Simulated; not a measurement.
Geometry relaxation, with input and output: Zn (part 1 of 2)

- system: Zn (P6₃/mmc, 2 atoms in the cell)
- method: DFT, PBEsol, PAW with the program's default frozen-core files, scalar-relativistic, no spin polarisation

The structure was built on a prototype by a generator; it need not be a known phase. It belongs to a series of runs on one base structure; here: bulk cell relaxed. Figures and captions count atoms from 1; the log counts them from 0 in places.

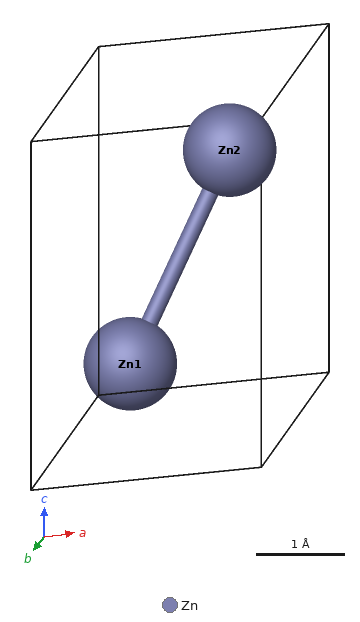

Figure 1. The input geometry (ball-and-stick view of the cell of the calculation, seen at an oblique angle; atoms are numbered from 1 in the order of the input).

Input file
```yaml
crystal:
  lattice:
    - [2.7223520414, 0.0, 0.0]
    - [-1.3611760207, 2.3576260259, 0.0]
    - [0.0, 0.0, 4.4102103071]
  atoms:
    - { symbol: Zn, position: [0.3333333333, 0.6666666667, 0.25] }
    - { symbol: Zn, position: [0.6666666667, 0.3333333333, 0.75] }
kpoints:
  mp_grid: { grid: [18, 18, 10] }
scf:
  occupations: { method: fermi_dirac, width: 0.1 }
hamiltonian:
  xc: pbesol
  pseudopotentials: { kind: paw }
output:
  forces: true
  stress: true
  write_density: true
  write_potential: true
  elf: true
  volumetric_format: npy
relax:
  f_tol: 0.005
  max_steps: 40
  cell: {}
```

Hardware: 1 thread of Intel Xeon @ 2.90GHz (Ice Lake), 32 GiB of memory available, shared host.

Run as:
```bash
dft run input.yaml --threads 1 --pin off --max-ram 3584MiB --backend cpu --events-out ev --progress --plain --runs-dir out
```

The program's output
```
Engine: dft, x86_64-unknown-linux-gnu
Pseudopotentials: kind: paw
Pseudopotential: Zn, paw, valence charge 12, recommended cutoff 420 eV (normal), Zn.paw
Functional definition: PBEsol
  exchange = pbesol_x
  correlation = pbesol_c
Crystal: 2 atoms, lattice volume = 28.306 Å³
Basis set: ecut = 420 eV, 549 PW (Γ), exchange–correlation on 40×40×60 points (8 copies of the dense FFT grid, shifted against one another)
Bands: 16, of which v1, the nominal top of the filled ones, is band 12 counted from 1 (11 counted from 0)
Symmetry: 24 space group operations
Space group: P63/mmc (ITA 194), of the structure as read, at distance tolerance 3.0e-5 Å
k-points: 222 of 3240
Non-local potential: Zn, projectors of the file, l = 0: 2, l = 1: 2, l = 2: 3, l = 3: 1
PAW form: soft (Blöchl's): semilocal exchange-correlation on the pseudo side does not see the compensation charge
PAW frozen core: Zn, regenerated for the run's functional, and the local potential with it (the file was generated under x = pbe(κ = 0.804, μ = 0.2195149727645171), c = pbe(β = 0.06672455060314922))
PAW one-centre angular grid: Zn, 590 points (default); XC on 64 Gauss nodes
Initial density: superposition of atomic densities (neutral atoms: chi_scale 0, normalization atom), corrected by the library's trained network
Initial wavefunctions: pseudopotential atomic-orbital guess
Functional: x = pbesol(κ = 0.804, μ = 0.12345679012345678), c = pbesol(β = 0.046)
SCF iter   1: F=—  HF=-6561.798272 eV  |F-HF|=—  |Δ(HF+E_count)|=         —  Δρ=5.08e-3  dr2=3.79e-3  ethr=1.77e-3  ⟨swp⟩=5.1  Hψ=17328  notcnv=0
preconditioner: auto → none  [metal: Δε(μ)=0.023 eV  Ē_g=13.296 eV  σ=0.100 eV  W_gap=0.06  n_scr=2 (ndim 8)  ℏωp=34.2 eV  f_vac=0.000  D(μ)=0.48/eV (n_scr^D=2)  sad-step TF]
SCF iter   2: F=—  HF=-6561.797603 eV  |F-HF|=—  |Δ(HF+E_count)|=   6.69e-4  Δρ=6.40e-4  dr2=2.88e-5  ethr=1.58e-5  ⟨swp⟩=2.0  Hψ=7891  notcnv=0
SCF iter   3: F=—  HF=-6561.797376 eV  |F-HF|=—  |Δ(HF+E_count)|=   2.27e-4  Δρ=5.31e-4  dr2=4.28e-5  ethr=1.20e-7  ⟨swp⟩=3.2  Hψ=8023  notcnv=0
SCF iter   4: F=—  HF=-6561.797352 eV  |F-HF|=—  |Δ(HF+E_count)|=   2.40e-5  Δρ=6.32e-5  dr2=2.59e-7  ethr=1.20e-7  ⟨swp⟩=2.0  Hψ=5834  notcnv=0
iter 5 did not close the SCF: its close was put off for the readings that it lacked (scf_convergence_deferred on its scf_iter line)
SCF iter   5: F=-6561.797353 eV  HF=-6561.797353 eV  |F-HF|=2.59e-8  |Δ(HF+E_count)|=   9.06e-7  Δρ=1.31e-5  dr2=1.82e-8  ethr=1.08e-9  ⟨swp⟩=2.2  Hψ=6454  notcnv=0
SCF iter   6: F=-6561.797353 eV  HF=-6561.797353 eV  |F-HF|=4.57e-10  |Δ(HF+E_count)|=   3.06e-9  Δρ=2.19e-6  dr2=5.34e-10  ethr=7.58e-11  ⟨swp⟩=5.8  Hψ=22203  notcnv=0
SCF 1 converged in 6 iterations: F = -6561.797353 eV  dr2 = 5.34e-10
  greatest PAW one-centre occupation: 0.980 electrons in one spin orbital (limit 2), on the Zn atom at site 1 (counted from 0), in its partial waves of l = 2
relax step   1: F+E_penalty+E_count = -6561.79735308 eV  Δ(F+E_penalty+E_count) = +0.000e0 eV  max|allowed force component| = 1.388e-16 eV/Å  Δτ_max = 0.0000 Å  P = -1.301 GPa  Ω = 28.306 Å³  (6 SCF iters, dr2 threshold 1.00e-7 eV, accepted)
Crystal: 2 atoms, lattice volume = 28.020 Å³
Initial density: handed on by an earlier stage of this run
Initial wavefunctions: those handed on with the density
iter 1 solved again at ethr=1.30e-6 eV; its pass at ethr=3.10e-3 eV (dr2=3.11e-4 eV) is discarded
SCF iter   1: F=—  HF=-6561.799887 eV  |F-HF|=—  |Δ(HF+E_count)|=         —  Δρ=1.33e-3  dr2=3.36e-4  ethr=1.30e-6  ⟨swp⟩=2.2  Hψ=21958  notcnv=0
preconditioner: auto → none  [metal: Δε(μ)=0.011 eV  Ē_g=13.415 eV  σ=0.100 eV  W_gap=0.03  n_scr=2 (ndim 8)  ℏωp=34.4 eV  f_vac=0.000  D(μ)=0.48/eV (n_scr^D=2)]
SCF iter   2: F=—  HF=-6561.799813 eV  |F-HF|=—  |Δ(HF+E_count)|=   7.37e-5  Δρ=5.56e-4  dr2=3.71e-5  ethr=1.30e-6  ⟨swp⟩=2.0  Hψ=6085  notcnv=0
SCF iter   3: F=—  HF=-6561.799768 eV  |F-HF|=—  |Δ(HF+E_count)|=   4.55e-5  Δρ=1.80e-4  dr2=7.61e-6  ethr=1.55e-7  ⟨swp⟩=2.0  Hψ=6189  notcnv=0
SCF iter   4: F=-6561.799765 eV  HF=-6561.799765 eV  |F-HF|=2.93e-8  |Δ(HF+E_count)|=   2.78e-6  Δρ=2.49e-5  dr2=1.02e-7  ethr=8.33e-10  ⟨swp⟩=7.0  Hψ=25645  notcnv=0
SCF 2 converged in 4 iterations: F = -6561.799765 eV  dr2 = 1.02e-7
  greatest PAW one-centre occupation: 0.979 electrons in one spin orbital (limit 2), on the Zn atom at site 1 (counted from 0), in its partial waves of l = 2
relax step   2: F+E_penalty+E_count = -6561.79976517 eV  Δ(F+E_penalty+E_count) = -2.412e-3 eV  max|allowed force component| = 1.110e-16 eV/Å  Δτ_max = 0.0000 Å  P = -0.431 GPa  Ω = 28.020 Å³  energy of the carried Pulay correction = +1.813e-4 eV  (4 SCF iters, dr2 threshold 2.00e-7 eV, accepted)
Crystal: 2 atoms, lattice volume = 27.751 Å³
iter 1 solved again at ethr=1.79e-6 eV; its pass at ethr=3.10e-3 eV (dr2=4.30e-4 eV) is discarded
SCF iter   1: F=—  HF=-6561.801854 eV  |F-HF|=—  |Δ(HF+E_count)|=         —  Δρ=1.48e-3  dr2=4.22e-4  ethr=1.79e-6  ⟨swp⟩=2.1  Hψ=24079  notcnv=0
preconditioner: auto → none  [metal: Δε(μ)=0.006 eV  Ē_g=13.509 eV  σ=0.100 eV  W_gap=0.01  n_scr=2 (ndim 8)  ℏωp=34.5 eV  f_vac=0.000  D(μ)=0.48/eV (n_scr^D=2)]
SCF iter   2: F=—  HF=-6561.801769 eV  |F-HF|=—  |Δ(HF+E_count)|=   8.54e-5  Δρ=6.22e-4  dr2=5.44e-5  ethr=1.76e-6  ⟨swp⟩=2.0  Hψ=5876  notcnv=0
SCF iter   3: F=—  HF=-6561.801719 eV  |F-HF|=—  |Δ(HF+E_count)|=   4.96e-5  Δρ=2.92e-4  dr2=1.75e-5  ethr=2.27e-7  ⟨swp⟩=2.0  Hψ=6191  notcnv=0
SCF iter   4: F=—  HF=-6561.801715 eV  |F-HF|=—  |Δ(HF+E_count)|=   3.82e-6  Δρ=7.24e-5  dr2=1.03e-6  ethr=7.29e-8  ⟨swp⟩=2.0  Hψ=5086  notcnv=0
SCF iter   5: F=-6561.801715 eV  HF=-6561.801715 eV  |F-HF|=3.99e-9  |Δ(HF+E_count)|=   7.70e-8  Δρ=9.80e-6  dr2=1.73e-8  ethr=8.33e-10  ⟨swp⟩=8.6  Hψ=24616  notcnv=0
SCF 3 converged in 5 iterations: F = -6561.801715 eV  dr2 = 1.73e-8
relax step   3: F+E_penalty+E_count = -6561.80171534 eV  Δ(F+E_penalty+E_count) = -1.950e-3 eV  max|allowed force component| = 9.252e-17 eV/Å  Δτ_max = 0.0000 Å  P = +0.452 GPa  Ω = 27.751 Å³  energy of the carried Pulay correction = +3.604e-4 eV  (5 SCF iters, dr2 threshold 2.00e-7 eV, accepted)
Crystal: 2 atoms, lattice volume = 27.582 Å³
iter 1 solved again at ethr=2.08e-6 eV; its pass at ethr=3.10e-3 eV (dr2=5.00e-4 eV) is discarded
SCF iter   1: F=—  HF=-6561.803918 eV  |F-HF|=—  |Δ(HF+E_count)|=         —  Δρ=1.54e-3  dr2=4.94e-4  ethr=2.08e-6  ⟨swp⟩=2.0  Hψ=25184  notcnv=0
preconditioner: auto → none  [metal: Δε(μ)=0.010 eV  Ē_g=13.603 eV  σ=0.100 eV  W_gap=0.02  n_scr=2 (ndim 8)  ℏωp=34.6 eV  f_vac=0.000  D(μ)=0.50/eV (n_scr^D=2)]
SCF iter   2: F=—  HF=-6561.803829 eV  |F-HF|=—  |Δ(HF+E_count)|=   8.97e-5  Δρ=6.29e-4  dr2=7.81e-5  ethr=2.06e-6  ⟨swp⟩=2.2  Hψ=5939  notcnv=0
SCF iter   3: F=—  HF=-6561.803787 eV  |F-HF|=—  |Δ(HF+E_count)|=   4.16e-5  Δρ=4.48e-4  dr2=3.26e-5  ethr=3.25e-7  ⟨swp⟩=2.0  Hψ=6180  notcnv=0
SCF iter   4: F=-6561.803776 eV  HF=-6561.803776 eV  |F-HF|=4.24e-10  |Δ(HF+E_count)|=   1.09e-5  Δρ=4.14e-5  dr2=1.85e-7  ethr=8.33e-10  ⟨swp⟩=8.6  Hψ=28534  notcnv=0
SCF 4 converged in 4 iterations: F = -6561.803776 eV  dr2 = 1.85e-7
relax step   4: F+E_penalty+E_count = -6561.80377618 eV  Δ(F+E_penalty+E_count) = -2.061e-3 eV  max|allowed force component| = 1.480e-16 eV/Å  Δτ_max = 0.0000 Å  P = +1.147 GPa  Ω = 27.582 Å³  energy of the carried Pulay correction = +4.860e-4 eV  (4 SCF iters, dr2 threshold 2.00e-7 eV, accepted)
Crystal: 2 atoms, lattice volume = 27.529 Å³
iter 1 solved again at ethr=8.14e-6 eV; its pass at ethr=3.10e-3 eV (dr2=1.95e-3 eV) is discarded
SCF iter   1: F=—  HF=-6561.806821 eV  |F-HF|=—  |Δ(HF+E_count)|=         —  Δρ=2.89e-3  dr2=1.98e-3  ethr=8.14e-6  ⟨swp⟩=2.0  Hψ=27241  notcnv=0
preconditioner: auto → none  [metal: Δε(μ)=0.028 eV  Ē_g=13.690 eV  σ=0.100 eV  W_gap=0.07  n_scr=2 (ndim 8)  ℏωp=34.7 eV  f_vac=0.000  D(μ)=0.48/eV (n_scr^D=2)]
SCF iter   2: F=—  HF=-6561.806419 eV  |F-HF|=—  |Δ(HF+E_count)|=   4.02e-4  Δρ=1.23e-3  dr2=3.64e-4  ethr=8.14e-6  ⟨swp⟩=1.0  Hψ=3552  notcnv=0
SCF iter   3: F=—  HF=-6561.806386 eV  |F-HF|=—  |Δ(HF+E_count)|=   3.30e-5  Δρ=6.22e-4  dr2=5.57e-5  ethr=1.51e-6  ⟨swp⟩=2.0  Hψ=6075  notcnv=0
SCF iter   4: F=—  HF=-6561.806328 eV  |F-HF|=—  |Δ(HF+E_count)|=   5.82e-5  Δρ=1.28e-4  dr2=2.39e-6  ethr=2.32e-7  ⟨swp⟩=2.1  Hψ=6153  notcnv=0
SCF iter   5: F=—  HF=-6561.806328 eV  |F-HF|=—  |Δ(HF+E_count)|=   2.29e-7  Δρ=1.27e-4  dr2=2.63e-6  ethr=9.98e-9  ⟨swp⟩=2.3  Hψ=6975  notcnv=0
SCF iter   6: F=-6561.806327 eV  HF=-6561.806327 eV  |F-HF|=2.26e-8  |Δ(HF+E_count)|=   1.29e-6  Δρ=9.73e-6  dr2=1.51e-8  ethr=8.33e-10  ⟨swp⟩=8.3  Hψ=28802  notcnv=0
SCF 5 converged in 6 iterations: F = -6561.806327 eV  dr2 = 1.51e-8
relax step   5: F+E_penalty+E_count = -6561.80632717 eV  Δ(F+E_penalty+E_count) = -2.551e-3 eV  max|allowed force component| = 2.776e-16 eV/Å  Δτ_max = 0.0000 Å  P = +1.990 GPa  Ω = 27.529 Å³  energy of the carried Pulay correction = +5.622e-4 eV  (6 SCF iters, dr2 threshold 2.00e-7 eV, accepted)
Crystal: 2 atoms, lattice volume = 28.391 Å³
Basis set: ecut = 420 eV, 561 PW (Γ), exchange–correlation on 40×40×60 points (8 copies of the dense FFT grid, shifted against one another)
iter 1 solved again at ethr=1.05e-5 eV; its pass at ethr=3.10e-3 eV (dr2=2.53e-3 eV) is discarded
SCF iter   1: F=—  HF=-6561.813590 eV  |F-HF|=—  |Δ(HF+E_count)|=         —  Δρ=3.62e-3  dr2=2.90e-3  ethr=1.05e-5  ⟨swp⟩=2.2  Hψ=28436  notcnv=0
preconditioner: auto → none  [metal: Δε(μ)=0.044 eV  Ē_g=13.562 eV  σ=0.100 eV  W_gap=0.11  n_scr=4 (ndim 8)  ℏωp=34.1 eV  f_vac=0.000  D(μ)=0.43/eV (n_scr^D=2)]
SCF iter   2: F=—  HF=-6561.812919 eV  |F-HF|=—  |Δ(HF+E_count)|=   6.71e-4  Δρ=1.65e-3  dr2=3.37e-4  ethr=1.05e-5  ⟨swp⟩=2.0  Hψ=6130  notcnv=0
SCF iter   3: F=—  HF=-6561.812665 eV  |F-HF|=—  |Δ(HF+E_count)|=   2.54e-4  Δρ=5.99e-4  dr2=9.26e-5  ethr=1.40e-6  ⟨swp⟩=2.1  Hψ=6358  notcnv=0
SCF iter   4: F=—  HF=-6561.812641 eV  |F-HF|=—  |Δ(HF+E_count)|=   2.41e-5  Δρ=1.28e-4  dr2=3.25e-6  ethr=3.86e-7  ⟨swp⟩=2.1  Hψ=6055  notcnv=0
SCF iter   5: F=-6561.812641 eV  HF=-6561.812641 eV  |F-HF|=8.58e-9  |Δ(HF+E_count)|=   3.42e-8  Δρ=1.60e-5  dr2=4.04e-8  ethr=8.33e-10  ⟨swp⟩=8.6  Hψ=29360  notcnv=0
SCF 6 converged in 5 iterations: F = -6561.812641 eV  dr2 = 4.04e-8
  greatest PAW one-centre occupation: 0.981 electrons in one spin orbital (limit 2), on the Zn atom at site 1 (counted from 0), in its partial waves of l = 2
relax step   6: F+E_penalty+E_count = -6561.81264074 eV  Δ(F+E_penalty+E_count) = -6.314e-3 eV  max|allowed force component| = 1.018e-16 eV/Å  Δτ_max = 0.0000 Å  P = -0.487 GPa  Ω = 28.391 Å³  energy of the carried Pulay correction = +5.114e-5 eV  (5 SCF iters, dr2 threshold 2.00e-7 eV, accepted)
Crystal: 2 atoms, lattice volume = 28.816 Å³
Basis set: ecut = 420 eV, 587 PW (Γ), exchange–correlation on 40×40×60 points (8 copies of the dense FFT grid, shifted against one another)
iter 1 solved again at ethr=1.07e-5 eV; its pass at ethr=3.10e-3 eV (dr2=2.58e-3 eV) is discarded
SCF iter   1: F=—  HF=-6561.814410 eV  |F-HF|=—  |Δ(HF+E_count)|=         —  Δρ=2.97e-3  dr2=2.81e-3  ethr=1.07e-5  ⟨swp⟩=2.6  Hψ=30782  notcnv=0
preconditioner: auto → none  [metal: Δε(μ)=0.035 eV  Ē_g=13.504 eV  σ=0.100 eV  W_gap=0.09  n_scr=4 (ndim 8)  ℏωp=33.9 eV  f_vac=0.000  D(μ)=0.27/eV (n_scr^D=2)]
SCF iter   2: F=—  HF=-6561.813677 eV  |F-HF|=—  |Δ(HF+E_count)|=   7.33e-4  Δρ=1.33e-3  dr2=4.65e-4  ethr=1.07e-5  ⟨swp⟩=1.0  Hψ=3572  notcnv=0
SCF iter   3: F=—  HF=-6561.813578 eV  |F-HF|=—  |Δ(HF+E_count)|=   9.85e-5  Δρ=2.45e-4  dr2=9.55e-6  ethr=1.94e-6  ⟨swp⟩=2.5  Hψ=6104  notcnv=0
SCF iter   4: F=—  HF=-6561.813663 eV  |F-HF|=—  |Δ(HF+E_count)|=   8.48e-5  Δρ=1.63e-4  dr2=3.63e-6  ethr=3.98e-8  ⟨swp⟩=3.1  Hψ=8456  notcnv=0
SCF iter   5: F=—  HF=-6561.813662 eV  |F-HF|=—  |Δ(HF+E_count)|=   1.34e-6  Δρ=4.40e-5  dr2=2.41e-7  ethr=1.51e-8  ⟨swp⟩=2.0  Hψ=5849  notcnv=0
SCF iter   6: F=-6561.813662 eV  HF=-6561.813662 eV  |F-HF|=1.18e-9  |Δ(HF+E_count)|=   1.34e-8  Δρ=7.81e-6  dr2=1.08e-8  ethr=8.33e-10  ⟨swp⟩=9.6  Hψ=26424  notcnv=0
SCF 7 converged in 6 iterations: F = -6561.813662 eV  dr2 = 1.08e-8
relax step   7: F+E_penalty+E_count = -6561.81366192 eV  Δ(F+E_penalty+E_count) = -1.021e-3 eV  max|allowed force component| = 1.850e-16 eV/Å  Δτ_max = 0.0000 Å  P = -0.509 GPa  Ω = 28.816 Å³  energy of the carried Pulay correction = -1.497e-4 eV  (6 SCF iters, dr2 threshold 2.00e-7 eV, accepted)
Crystal: 2 atoms, lattice volume = 28.350 Å³
Basis set: ecut = 420 eV, 563 PW (Γ), exchange–correlation on 40×40×60 points (8 copies of the dense FFT grid, shifted against one another)
iter 1 solved again at ethr=4.31e-6 eV; its pass at ethr=3.10e-3 eV (dr2=1.03e-3 eV) is discarded
SCF iter   1: F=—  HF=-6561.817014 eV  |F-HF|=—  |Δ(HF+E_count)|=         —  Δρ=1.91e-3  dr2=1.14e-3  ethr=4.31e-6  ⟨swp⟩=2.7  Hψ=30559  notcnv=0
preconditioner: auto → none  [metal: Δε(μ)=0.125 eV  Ē_g=13.539 eV  σ=0.100 eV  W_gap=0.30  n_scr=4 (ndim 8)  ℏωp=34.2 eV  f_vac=0.000  D(μ)=0.30/eV (n_scr^D=2)]
SCF iter   2: F=—  HF=-6561.816715 eV  |F-HF|=—  |Δ(HF+E_count)|=   2.99e-4  Δρ=9.06e-4  dr2=1.65e-4  ethr=4.31e-6  ⟨swp⟩=2.4  Hψ=6309  notcnv=0
SCF iter   3: F=—  HF=-6561.816716 eV  |F-HF|=—  |Δ(HF+E_count)|=   1.06e-6  Δρ=5.67e-4  dr2=6.08e-5  ethr=6.87e-7  ⟨swp⟩=2.1  Hψ=6355  notcnv=0
SCF iter   4: F=—  HF=-6561.816687 eV  |F-HF|=—  |Δ(HF+E_count)|=   2.92e-5  Δρ=8.75e-5  dr2=7.69e-7  ethr=2.53e-7  ⟨swp⟩=2.0  Hψ=6118  notcnv=0
SCF iter   5: F=-6561.816687 eV  HF=-6561.816687 eV  |F-HF|=2.85e-9  |Δ(HF+E_count)|=   6.21e-8  Δρ=1.12e-5  dr2=1.59e-8  ethr=8.33e-10  ⟨swp⟩=10.1  Hψ=28363  notcnv=0
SCF 8 converged in 5 iterations: F = -6561.816687 eV  dr2 = 1.59e-8
relax step   8: F+E_penalty+E_count = -6561.81668694 eV  Δ(F+E_penalty+E_count) = -3.025e-3 eV  max|allowed force component| = 1.480e-16 eV/Å  Δτ_max = 0.0000 Å  P = +0.101 GPa  Ω = 28.350 Å³  energy of the carried Pulay correction = +9.786e-5 eV  (5 SCF iters, dr2 threshold 2.00e-7 eV, accepted)
Crystal: 2 atoms, lattice volume = 28.472 Å³
iter 1 solved again at ethr=6.78e-7 eV; its pass at ethr=3.10e-3 eV (dr2=1.63e-4 eV) is discarded
SCF iter   1: F=—  HF=-6561.817403 eV  |F-HF|=—  |Δ(HF+E_count)|=         —  Δρ=6.45e-4  dr2=1.33e-4  ethr=6.78e-7  ⟨swp⟩=3.0  Hψ=28870  notcnv=0
preconditioner: auto → none  [metal: Δε(μ)=0.155 eV  Ē_g=13.554 eV  σ=0.100 eV  W_gap=0.36  n_scr=4 (ndim 8)  ℏωp=34.1 eV  f_vac=0.000  D(μ)=0.27/eV (n_scr^D=2)]
SCF iter   2: F=—  HF=-6561.817421 eV  |F-HF|=—  |Δ(HF+E_count)|=   1.82e-5  Δρ=3.06e-4  dr2=2.07e-5  ethr=5.52e-7  ⟨swp⟩=1.6  Hψ=4944  notcnv=0
SCF iter   3: F=—  HF=-6561.817420 eV  |F-HF|=—  |Δ(HF+E_count)|=   1.43e-6  Δρ=2.22e-4  dr2=8.21e-6  ethr=8.63e-8  ⟨swp⟩=2.0  Hψ=6168  notcnv=0
SCF iter   4: F=-6561.817415 eV  HF=-6561.817415 eV  |F-HF|=1.65e-9  |Δ(HF+E_count)|=   4.79e-6  Δρ=2.64e-5  dr2=7.02e-8  ethr=8.33e-10  ⟨swp⟩=8.9  Hψ=31182  notcnv=0
SCF 9 converged in 4 iterations: F = -6561.817415 eV  dr2 = 7.02e-8
relax step   9: F+E_penalty+E_count = -6561.81741513 eV  Δ(F+E_penalty+E_count) = -7.282e-4 eV  max|allowed force component| = 3.053e-16 eV/Å  Δτ_max = 0.0000 Å  P = -0.002 GPa  Ω = 28.472 Å³  energy of the carried Pulay correction = +3.576e-5 eV  (4 SCF iters, dr2 threshold 2.00e-7 eV, accepted)
Basis set: ecut = 420 eV, 563 PW (Γ), exchange–correlation on 36×36×72 points (8 copies of the dense FFT grid, shifted against one another)
Initial wavefunctions: pseudopotential atomic-orbital guess (no wavefunctions were taken with the density)
iter 1 solved again at ethr=7.03e-8 eV; its pass at ethr=3.10e-3 eV (dr2=1.69e-5 eV) is discarded
```

The run behind this (2 atoms in its input) took 43 s of wall time on one thread of Intel Xeon Platinum 8375C (Ice Lake). The machine was shared with other jobs. The program was a development build.
